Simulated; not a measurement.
# Molecular dynamics of GaH5O (part 1 of 5)

System: GaH5O.
Method: RKS BLYP-D4/def2-SVP.

It belongs to a series of runs on one base structure; here: dynamics from the highest image of the converged band. Figures and captions count atoms from 1; the log counts them from 0 in places.

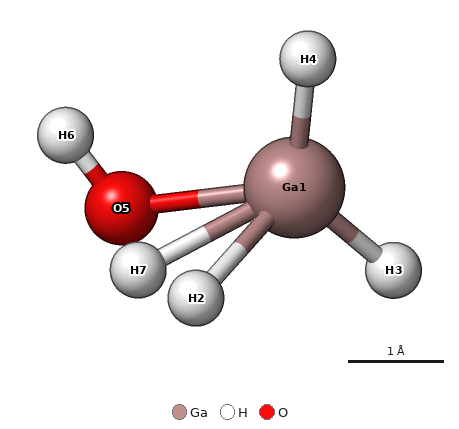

Fig. 1: The starting structure (ball-and-stick view, seen on its broad side; atoms are numbered from 1 in the order of the input). Sticks mark near contacts. Bond lengths as drawn: Ga–H 1.57 to 1.89 Å, Ga–O 2.01 Å and H–O 0.98 Å.

Summary:

- outcome: finished
- mean temperature over the second half: 1223 K
- trajectory: 200 steps, 100 fs
- ensemble: nve
- temperature in the input: 300.0 K
- time step: 0.5 fs
- potential energy (last step): −54498.6614 eV
- mean-field energy (last step): −54498.5290 eV
- largest force (length of the vector) (last step): 2.731 eV/Å
- hardware: 2 threads of Arm Neoverse V2, 24 GiB of memory available, shared host
- wall time: 2.6 min (CPU time 5 min)
- peak memory: 0.12 GiB

Remarks:

So short a trajectory is not equilibrated.

The input:
```yaml
crystal:
  periodic: [false, false, false]
  atoms:
    - { symbol: Ga, position_ang: [0.042529, -0.192958, -0.165584] }
    - { symbol: H, position_ang: [-0.011849, -0.097454, 1.721817] }
    - { symbol: H, position_ang: [1.454769, 0.304955, -0.625704] }
    - { symbol: H, position_ang: [-1.406571, 0.127354, -0.688725] }
    - { symbol: O, position_ang: [0.190291, -2.046689, 0.595608] }
    - { symbol: H, position_ang: [-0.64183, -2.560307, 0.533102] }
    - { symbol: H, position_ang: [0.045062, -1.0827, 1.497084] }
basis:
  gaussian: { orbitals: def2-SVP }
hamiltonian:
  xc: blyp
  dispersion: d4
md:
  timestep: 0.5
  n_steps: 200
  ensemble: nve
  temperature: 300.0
  initial_velocities: maxwell_boltzmann
  seed: 9562
```

Command:
```bash
dft run input.yaml --threads 2 --pin off --max-ram 3072MiB --backend cpu --events-out ev --progress --plain --runs-dir out
```

What the program printed:
```
Engine: dft, aarch64-unknown-linux-gnu
Functional definition: BLYP
  parameter beta = 0.0042
  parameter a = 0.04918
  parameter b = 0.132
  parameter c = 0.2533
  parameter d = 0.349
  exchange = b88_x(beta = beta)
  correlation = lyp_c(a = a, b = b, c = c, d = d)
788 factors; their error is unknown
mean field evaluation 1: about -54491.0544 eV, gradient 6.5e1 eV
mean field evaluation 2: about -54414.4267 eV, gradient 1.8e2 eV
mean field evaluation 4: about -54497.5495 eV, gradient 1.8e1 eV
mean field evaluation 8: about -54497.9747 eV, gradient 2.2e-1 eV
mean field evaluation 16: about -54497.9451 eV, gradient 4.5e-5 eV
mean field -54497.94513542 eV, -2002.7625436926 hartree, gradient 4.5e-5 eV, S^2 0.000000; 0 other end points of the search recorded, 0 dependent functions left out
the calculation of the forces begins
reference -54497.94544495 eV, -2002.7625550678 hartree; 22, 22 occupied and 49, 49 virtual orbitals, 788 factors
md step     0: t =     0.00 fs  T =   300.0 K  F+E_penalty+E_count = -54498.14795909 eV  E_kin = 0.193890 eV  conserved = -54497.95406909 eV  (26 SCF iters)
these checks for a lower state are left out or cut short: starts, cluster_reference, orbital_swaps, neighbouring_geometries, increment
788 factors; their error is unknown
mean field -54497.94050030 eV, -2002.7623733551 hartree, gradient 6.3e-6 eV, S^2 0.000000; 0 other end points of the search recorded, 0 dependent functions left out
the calculation of the forces begins
reference -54497.94080978 eV, -2002.7623847283 hartree; 22, 22 occupied and 49, 49 virtual orbitals, 788 factors
md step     1: t =     0.50 fs  T =   292.0 K  F+E_penalty+E_count = -54498.14269678 eV  E_kin = 0.188725 eV  conserved = -54497.95397181 eV  (30 SCF iters, 3 dispersion substeps)
[... from here on the SCF iterations and repeated set-up lines of each step are left out, up to the last step ...]
md step     2: t =     1.00 fs  T =   269.7 K  F+E_penalty+E_count = -54498.12811548 eV  E_kin = 0.174333 eV  conserved = -54497.95378297 eV  (30 SCF iters, 3 dispersion substeps)
md step     3: t =     1.50 fs  T =   237.5 K  F+E_penalty+E_count = -54498.10705566 eV  E_kin = 0.153499 eV  conserved = -54497.95355636 eV  (30 SCF iters, 3 dispersion substeps)
md step     4: t =     2.00 fs  T =   200.6 K  F+E_penalty+E_count = -54498.08300952 eV  E_kin = 0.129662 eV  conserved = -54497.95334800 eV  (30 SCF iters, 3 dispersion substeps)
md step     5: t =     2.50 fs  T =   164.0 K  F+E_penalty+E_count = -54498.05919376 eV  E_kin = 0.105989 eV  conserved = -54497.95320505 eV  (30 SCF iters, 3 dispersion substeps)
md step     6: t =     3.00 fs  T =   131.1 K  F+E_penalty+E_count = -54498.03784963 eV  E_kin = 0.084715 eV  conserved = -54497.95313480 eV  (30 SCF iters, 3 dispersion substeps)
md step     7: t =     3.50 fs  T =   103.7 K  F+E_penalty+E_count = -54498.02010749 eV  E_kin = 0.066995 eV  conserved = -54497.95311263 eV  (30 SCF iters, 3 dispersion substeps)
md step     8: t =     4.00 fs  T =    82.4 K  F+E_penalty+E_count = -54498.00635627 eV  E_kin = 0.053256 eV  conserved = -54497.95309978 eV  (30 SCF iters, 3 dispersion substeps)
md step     9: t =     4.50 fs  T =    67.7 K  F+E_penalty+E_count = -54497.99681036 eV  E_kin = 0.043738 eV  conserved = -54497.95307237 eV  (30 SCF iters, 3 dispersion substeps)
md step    10: t =     5.00 fs  T =    60.1 K  F+E_penalty+E_count = -54497.99188653 eV  E_kin = 0.038857 eV  conserved = -54497.95303001 eV  (30 SCF iters, 3 dispersion substeps)
md step    11: t =     5.50 fs  T =    60.7 K  F+E_penalty+E_count = -54497.99222180 eV  E_kin = 0.039230 eV  conserved = -54497.95299226 eV  (30 SCF iters, 3 dispersion substeps)
md step    12: t =     6.00 fs  T =    70.2 K  F+E_penalty+E_count = -54497.99838215 eV  E_kin = 0.045397 eV  conserved = -54497.95298554 eV  (30 SCF iters, 3 dispersion substeps)
md step    13: t =     6.50 fs  T =    88.8 K  F+E_penalty+E_count = -54498.01044793 eV  E_kin = 0.057415 eV  conserved = -54497.95303262 eV  (29 SCF iters, 3 dispersion substeps)
md step    14: t =     7.00 fs  T =   115.3 K  F+E_penalty+E_count = -54498.02765810 eV  E_kin = 0.074513 eV  conserved = -54497.95314504 eV  (29 SCF iters, 3 dispersion substeps)
md step    15: t =     7.50 fs  T =   146.9 K  F+E_penalty+E_count = -54498.04824013 eV  E_kin = 0.094923 eV  conserved = -54497.95331752 eV  (29 SCF iters, 3 dispersion substeps)
md step    16: t =     8.00 fs  T =   179.4 K  F+E_penalty+E_count = -54498.06949828 eV  E_kin = 0.115970 eV  conserved = -54497.95352852 eV  (29 SCF iters, 3 dispersion substeps)
md step    17: t =     8.50 fs  T =   208.0 K  F+E_penalty+E_count = -54498.08816931 eV  E_kin = 0.134430 eV  conserved = -54497.95373931 eV  (27 SCF iters, 3 dispersion substeps)
md step    18: t =     9.00 fs  T =   227.6 K  F+E_penalty+E_count = -54498.10102632 eV  E_kin = 0.147118 eV  conserved = -54497.95390830 eV  (30 SCF iters, 3 dispersion substeps)
md step    19: t =     9.50 fs  T =   234.6 K  F+E_penalty+E_count = -54498.10558835 eV  E_kin = 0.151597 eV  conserved = -54497.95399091 eV  (30 SCF iters, 3 dispersion substeps)
md step    20: t =    10.00 fs  T =   227.2 K  F+E_penalty+E_count = -54498.10078030 eV  E_kin = 0.146817 eV  conserved = -54497.95396358 eV  (29 SCF iters, 3 dispersion substeps)
md step    21: t =    10.50 fs  T =   206.5 K  F+E_penalty+E_count = -54498.08727446 eV  E_kin = 0.133441 eV  conserved = -54497.95383320 eV  (29 SCF iters, 3 dispersion substeps)
md step    22: t =    11.00 fs  T =   176.0 K  F+E_penalty+E_count = -54498.06736109 eV  E_kin = 0.113726 eV  conserved = -54497.95363481 eV  (30 SCF iters, 3 dispersion substeps)
md step    23: t =    11.50 fs  T =   140.8 K  F+E_penalty+E_count = -54498.04438920 eV  E_kin = 0.090976 eV  conserved = -54497.95341354 eV  (29 SCF iters, 3 dispersion substeps)
md step    24: t =    12.00 fs  T =   106.5 K  F+E_penalty+E_count = -54498.02204446 eV  E_kin = 0.068839 eV  conserved = -54497.95320509 eV  (28 SCF iters, 3 dispersion substeps)
md step    25: t =    12.50 fs  T =    78.5 K  F+E_penalty+E_count = -54498.00376737 eV  E_kin = 0.050738 eV  conserved = -54497.95302943 eV  (28 SCF iters, 3 dispersion substeps)
md step    26: t =    13.00 fs  T =    61.2 K  F+E_penalty+E_count = -54497.99242439 eV  E_kin = 0.039526 eV  conserved = -54497.95289810 eV  (28 SCF iters, 3 dispersion substeps)
md step    27: t =    13.50 fs  T =    57.7 K  F+E_penalty+E_count = -54497.99012136 eV  E_kin = 0.037296 eV  conserved = -54497.95282529 eV  (29 SCF iters, 3 dispersion substeps)
md step    28: t =    14.00 fs  T =    69.9 K  F+E_penalty+E_count = -54497.99799908 eV  E_kin = 0.045172 eV  conserved = -54497.95282744 eV  (28 SCF iters, 3 dispersion substeps)
md step    29: t =    14.50 fs  T =    97.6 K  F+E_penalty+E_count = -54498.01599949 eV  E_kin = 0.063086 eV  conserved = -54497.95291357 eV  (29 SCF iters, 3 dispersion substeps)
md step    30: t =    15.00 fs  T =   138.7 K  F+E_penalty+E_count = -54498.04273542 eV  E_kin = 0.089659 eV  conserved = -54497.95307601 eV  (28 SCF iters, 3 dispersion substeps)
md step    31: t =    15.50 fs  T =   189.2 K  F+E_penalty+E_count = -54498.07559994 eV  E_kin = 0.122310 eV  conserved = -54497.95328947 eV  (29 SCF iters, 3 dispersion substeps)
md step    32: t =    16.00 fs  T =   243.9 K  F+E_penalty+E_count = -54498.11114046 eV  E_kin = 0.157622 eV  conserved = -54497.95351859 eV  (28 SCF iters, 3 dispersion substeps)
md step    33: t =    16.50 fs  T =   296.9 K  F+E_penalty+E_count = -54498.14560723 eV  E_kin = 0.191881 eV  conserved = -54497.95372595 eV  (27 SCF iters, 3 dispersion substeps)
md step    34: t =    17.00 fs  T =   343.0 K  F+E_penalty+E_count = -54498.17555379 eV  E_kin = 0.221676 eV  conserved = -54497.95387790 eV  (27 SCF iters, 3 dispersion substeps)
md step    35: t =    17.50 fs  T =   378.2 K  F+E_penalty+E_count = -54498.19839209 eV  E_kin = 0.244444 eV  conserved = -54497.95394769 eV  (28 SCF iters, 3 dispersion substeps)
md step    36: t =    18.00 fs  T =   400.6 K  F+E_penalty+E_count = -54498.21284166 eV  E_kin = 0.258923 eV  conserved = -54497.95391834 eV  (27 SCF iters, 3 dispersion substeps)
md step    37: t =    18.50 fs  T =   410.7 K  F+E_penalty+E_count = -54498.21921191 eV  E_kin = 0.265424 eV  conserved = -54497.95378773 eV  (28 SCF iters, 3 dispersion substeps)
md step    38: t =    19.00 fs  T =   411.3 K  F+E_penalty+E_count = -54498.21942686 eV  E_kin = 0.265848 eV  conserved = -54497.95357856 eV  (27 SCF iters, 3 dispersion substeps)
md step    39: t =    19.50 fs  T =   407.5 K  F+E_penalty+E_count = -54498.21667556 eV  E_kin = 0.263345 eV  conserved = -54497.95333068 eV  (28 SCF iters, 3 dispersion substeps)
md step    40: t =    20.00 fs  T =   404.8 K  F+E_penalty+E_count = -54498.21471282 eV  E_kin = 0.261606 eV  conserved = -54497.95310674 eV  (28 SCF iters, 3 dispersion substeps)
md step    41: t =    20.50 fs  T =   408.4 K  F+E_penalty+E_count = -54498.21693706 eV  E_kin = 0.263979 eV  conserved = -54497.95295828 eV  (28 SCF iters, 3 dispersion substeps)
md step    42: t =    21.00 fs  T =   422.0 K  F+E_penalty+E_count = -54498.22563150 eV  E_kin = 0.272722 eV  conserved = -54497.95290908 eV  (27 SCF iters, 3 dispersion substeps)
md step    43: t =    21.50 fs  T =   446.7 K  F+E_penalty+E_count = -54498.24164585 eV  E_kin = 0.288699 eV  conserved = -54497.95294686 eV  (27 SCF iters, 3 dispersion substeps)
md step    44: t =    22.00 fs  T =   482.0 K  F+E_penalty+E_count = -54498.26457185 eV  E_kin = 0.311531 eV  conserved = -54497.95304093 eV  (27 SCF iters, 3 dispersion substeps)
md step    45: t =    22.50 fs  T =   526.1 K  F+E_penalty+E_count = -54498.29317022 eV  E_kin = 0.340013 eV  conserved = -54497.95315755 eV  (28 SCF iters, 3 dispersion substeps)
md step    46: t =    23.00 fs  T =   576.5 K  F+E_penalty+E_count = -54498.32584119 eV  E_kin = 0.372576 eV  conserved = -54497.95326494 eV  (27 SCF iters, 3 dispersion substeps)
md step    47: t =    23.50 fs  T =   631.0 K  F+E_penalty+E_count = -54498.36112334 eV  E_kin = 0.407792 eV  conserved = -54497.95333107 eV  (28 SCF iters, 3 dispersion substeps)
md step    48: t =    24.00 fs  T =   688.4 K  F+E_penalty+E_count = -54498.39822111 eV  E_kin = 0.444889 eV  conserved = -54497.95333244 eV  (28 SCF iters, 3 dispersion substeps)
md step    49: t =    24.50 fs  T =   749.0 K  F+E_penalty+E_count = -54498.43734220 eV  E_kin = 0.484061 eV  conserved = -54497.95328137 eV  (28 SCF iters, 3 dispersion substeps)
md step    50: t =    25.00 fs  T =   814.1 K  F+E_penalty+E_count = -54498.47943120 eV  E_kin = 0.526183 eV  conserved = -54497.95324796 eV  (28 SCF iters, 3 dispersion substeps)
md step    51: t =    25.50 fs  T =   884.6 K  F+E_penalty+E_count = -54498.52504131 eV  E_kin = 0.571706 eV  conserved = -54497.95333531 eV  (27 SCF iters, 3 dispersion substeps)
md step    52: t =    26.00 fs  T =   958.1 K  F+E_penalty+E_count = -54498.57279948 eV  E_kin = 0.619205 eV  conserved = -54497.95359398 eV  (27 SCF iters, 3 dispersion substeps)
md step    53: t =    26.50 fs  T =  1028.6 K  F+E_penalty+E_count = -54498.61870970 eV  E_kin = 0.664754 eV  conserved = -54497.95395602 eV  (27 SCF iters, 3 dispersion substeps)
md step    54: t =    27.00 fs  T =  1087.7 K  F+E_penalty+E_count = -54498.65724645 eV  E_kin = 0.702984 eV  conserved = -54497.95426221 eV  (28 SCF iters, 3 dispersion substeps)
md step    55: t =    27.50 fs  T =  1128.6 K  F+E_penalty+E_count = -54498.68378918 eV  E_kin = 0.729423 eV  conserved = -54497.95436612 eV  (27 SCF iters, 3 dispersion substeps)
md step    56: t =    28.00 fs  T =  1149.0 K  F+E_penalty+E_count = -54498.69684666 eV  E_kin = 0.742626 eV  conserved = -54497.95422063 eV  (27 SCF iters, 3 dispersion substeps)
md step    57: t =    28.50 fs  T =  1152.6 K  F+E_penalty+E_count = -54498.69877995 eV  E_kin = 0.744893 eV  conserved = -54497.95388685 eV  (28 SCF iters, 3 dispersion substeps)
md step    58: t =    29.00 fs  T =  1147.1 K  F+E_penalty+E_count = -54498.69483917 eV  E_kin = 0.741354 eV  conserved = -54497.95348541 eV  (27 SCF iters, 3 dispersion substeps)
md step    59: t =    29.50 fs  T =  1142.1 K  F+E_penalty+E_count = -54498.69125563 eV  E_kin = 0.738112 eV  conserved = -54497.95314330 eV  (27 SCF iters, 3 dispersion substeps)
md step    60: t =    30.00 fs  T =  1145.6 K  F+E_penalty+E_count = -54498.69334169 eV  E_kin = 0.740393 eV  conserved = -54497.95294858 eV  (28 SCF iters, 3 dispersion substeps)
md step    61: t =    30.50 fs  T =  1162.4 K  F+E_penalty+E_count = -54498.70418841 eV  E_kin = 0.751248 eV  conserved = -54497.95294037 eV  (27 SCF iters, 3 dispersion substeps)
md step    62: t =    31.00 fs  T =  1192.9 K  F+E_penalty+E_count = -54498.72405582 eV  E_kin = 0.770954 eV  conserved = -54497.95310138 eV  (27 SCF iters, 3 dispersion substeps)
md step    63: t =    31.50 fs  T =  1233.5 K  F+E_penalty+E_count = -54498.75057074 eV  E_kin = 0.797217 eV  conserved = -54497.95335395 eV  (28 SCF iters, 3 dispersion substeps)
md step    64: t =    32.00 fs  T =  1278.6 K  F+E_penalty+E_count = -54498.77990997 eV  E_kin = 0.826333 eV  conserved = -54497.95357705 eV  (28 SCF iters, 3 dispersion substeps)
md step    65: t =    32.50 fs  T =  1323.0 K  F+E_penalty+E_count = -54498.80869649 eV  E_kin = 0.855031 eV  conserved = -54497.95366520 eV  (27 SCF iters, 3 dispersion substeps)
md step    66: t =    33.00 fs  T =  1364.7 K  F+E_penalty+E_count = -54498.83559745 eV  E_kin = 0.881989 eV  conserved = -54497.95360880 eV  (26 SCF iters, 3 dispersion substeps)
md step    67: t =    33.50 fs  T =  1404.7 K  F+E_penalty+E_count = -54498.86138227 eV  E_kin = 0.907851 eV  conserved = -54497.95353115 eV  (26 SCF iters, 3 dispersion substeps)
md step    68: t =    34.00 fs  T =  1444.3 K  F+E_penalty+E_count = -54498.88703162 eV  E_kin = 0.933435 eV  conserved = -54497.95359703 eV  (25 SCF iters, 3 dispersion substeps)
md step    69: t =    34.50 fs  T =  1481.5 K  F+E_penalty+E_count = -54498.91131914 eV  E_kin = 0.957471 eV  conserved = -54497.95384816 eV  (27 SCF iters, 3 dispersion substeps)
md step    70: t =    35.00 fs  T =  1510.3 K  F+E_penalty+E_count = -54498.93023062 eV  E_kin = 0.976082 eV  conserved = -54497.95414906 eV  (27 SCF iters, 3 dispersion substeps)
md step    71: t =    35.50 fs  T =  1523.6 K  F+E_penalty+E_count = -54498.93898361 eV  E_kin = 0.984673 eV  conserved = -54497.95431069 eV  (27 SCF iters, 3 dispersion substeps)
md step    72: t =    36.00 fs  T =  1517.3 K  F+E_penalty+E_count = -54498.93489361 eV  E_kin = 0.980654 eV  conserved = -54497.95423998 eV  (27 SCF iters, 3 dispersion substeps)
md step    73: t =    36.50 fs  T =  1493.0 K  F+E_penalty+E_count = -54498.91887786 eV  E_kin = 0.964908 eV  conserved = -54497.95396997 eV  (27 SCF iters, 3 dispersion substeps)
md step    74: t =    37.00 fs  T =  1456.6 K  F+E_penalty+E_count = -54498.89498304 eV  E_kin = 0.941372 eV  conserved = -54497.95361099 eV  (27 SCF iters, 3 dispersion substeps)
md step    75: t =    37.50 fs  T =  1416.4 K  F+E_penalty+E_count = -54498.86870095 eV  E_kin = 0.915422 eV  conserved = -54497.95327896 eV  (27 SCF iters, 3 dispersion substeps)
md step    76: t =    38.00 fs  T =  1380.3 K  F+E_penalty+E_count = -54498.84513488 eV  E_kin = 0.892065 eV  conserved = -54497.95307019 eV  (25 SCF iters, 3 dispersion substeps)
md step    77: t =    38.50 fs  T =  1353.1 K  F+E_penalty+E_count = -54498.82754168 eV  E_kin = 0.874501 eV  conserved = -54497.95304053 eV  (27 SCF iters, 3 dispersion substeps)
md step    78: t =    39.00 fs  T =  1335.7 K  F+E_penalty+E_count = -54498.81647392 eV  E_kin = 0.863293 eV  conserved = -54497.95318095 eV  (26 SCF iters, 3 dispersion substeps)
md step    79: t =    39.50 fs  T =  1325.2 K  F+E_penalty+E_count = -54498.80988099 eV  E_kin = 0.856482 eV  conserved = -54497.95339883 eV  (27 SCF iters, 3 dispersion substeps)
md step    80: t =    40.00 fs  T =  1316.7 K  F+E_penalty+E_count = -54498.80452788 eV  E_kin = 0.850983 eV  conserved = -54497.95354495 eV  (26 SCF iters, 3 dispersion substeps)
md step    81: t =    40.50 fs  T =  1307.1 K  F+E_penalty+E_count = -54498.79829987 eV  E_kin = 0.844799 eV  conserved = -54497.95350112 eV  (27 SCF iters, 3 dispersion substeps)
md step    82: t =    41.00 fs  T =  1297.7 K  F+E_penalty+E_count = -54498.79196337 eV  E_kin = 0.838677 eV  conserved = -54497.95328653 eV  (28 SCF iters, 3 dispersion substeps)
md step    83: t =    41.50 fs  T =  1293.1 K  F+E_penalty+E_count = -54498.78880694 eV  E_kin = 0.835728 eV  conserved = -54497.95307851 eV  (27 SCF iters, 3 dispersion substeps)
md step    84: t =    42.00 fs  T =  1298.0 K  F+E_penalty+E_count = -54498.79195534 eV  E_kin = 0.838876 eV  conserved = -54497.95307977 eV  (26 SCF iters, 3 dispersion substeps)
md step    85: t =    42.50 fs  T =  1312.2 K  F+E_penalty+E_count = -54498.80137426 eV  E_kin = 0.848043 eV  conserved = -54497.95333152 eV  (28 SCF iters, 3 dispersion substeps)
md step    86: t =    43.00 fs  T =  1330.0 K  F+E_penalty+E_count = -54498.81325142 eV  E_kin = 0.859568 eV  conserved = -54497.95368385 eV  (26 SCF iters, 3 dispersion substeps)
md step    87: t =    43.50 fs  T =  1343.4 K  F+E_penalty+E_count = -54498.82218160 eV  E_kin = 0.868231 eV  conserved = -54497.95395040 eV  (26 SCF iters, 3 dispersion substeps)
md step    88: t =    44.00 fs  T =  1346.0 K  F+E_penalty+E_count = -54498.82398100 eV  E_kin = 0.869929 eV  conserved = -54497.95405198 eV  (27 SCF iters, 3 dispersion substeps)
md step    89: t =    44.50 fs  T =  1335.3 K  F+E_penalty+E_count = -54498.81701191 eV  E_kin = 0.862997 eV  conserved = -54497.95401521 eV  (25 SCF iters, 3 dispersion substeps)
md step    90: t =    45.00 fs  T =  1312.0 K  F+E_penalty+E_count = -54498.80183815 eV  E_kin = 0.847931 eV  conserved = -54497.95390724 eV  (25 SCF iters, 3 dispersion substeps)
md step    91: t =    45.50 fs  T =  1278.7 K  F+E_penalty+E_count = -54498.78022846 eV  E_kin = 0.826455 eV  conserved = -54497.95377320 eV  (25 SCF iters, 3 dispersion substeps)
md step    92: t =    46.00 fs  T =  1239.0 K  F+E_penalty+E_count = -54498.75442534 eV  E_kin = 0.800790 eV  conserved = -54497.95363539 eV  (26 SCF iters, 3 dispersion substeps)
md step    93: t =    46.50 fs  T =  1196.4 K  F+E_penalty+E_count = -54498.72677291 eV  E_kin = 0.773262 eV  conserved = -54497.95351053 eV  (26 SCF iters, 3 dispersion substeps)
md step    94: t =    47.00 fs  T =  1154.3 K  F+E_penalty+E_count = -54498.69941905 eV  E_kin = 0.746009 eV  conserved = -54497.95340966 eV  (23 SCF iters, 3 dispersion substeps)
md step    95: t =    47.50 fs  T =  1115.3 K  F+E_penalty+E_count = -54498.67412790 eV  E_kin = 0.720812 eV  conserved = -54497.95331595 eV  (24 SCF iters, 3 dispersion substeps)
md step    96: t =    48.00 fs  T =  1082.1 K  F+E_penalty+E_count = -54498.65256035 eV  E_kin = 0.699377 eV  conserved = -54497.95318297 eV  (26 SCF iters, 3 dispersion substeps)
md step    97: t =    48.50 fs  T =  1058.3 K  F+E_penalty+E_count = -54498.63698224 eV  E_kin = 0.683997 eV  conserved = -54497.95298522 eV  (26 SCF iters, 3 dispersion substeps)
md step    98: t =    49.00 fs  T =  1048.7 K  F+E_penalty+E_count = -54498.63056971 eV  E_kin = 0.677778 eV  conserved = -54497.95279215 eV  (25 SCF iters, 3 dispersion substeps)
md step    99: t =    49.50 fs  T =  1057.6 K  F+E_penalty+E_count = -54498.63627738 eV  E_kin = 0.683517 eV  conserved = -54497.95275992 eV  (26 SCF iters, 3 dispersion substeps)
md step   100: t =    50.00 fs  T =  1085.4 K  F+E_penalty+E_count = -54498.65450387 eV  E_kin = 0.701513 eV  conserved = -54497.95299135 eV  (26 SCF iters, 3 dispersion substeps)
md step   101: t =    50.50 fs  T =  1126.7 K  F+E_penalty+E_count = -54498.68162157 eV  E_kin = 0.728218 eV  conserved = -54497.95340344 eV  (26 SCF iters, 3 dispersion substeps)
```
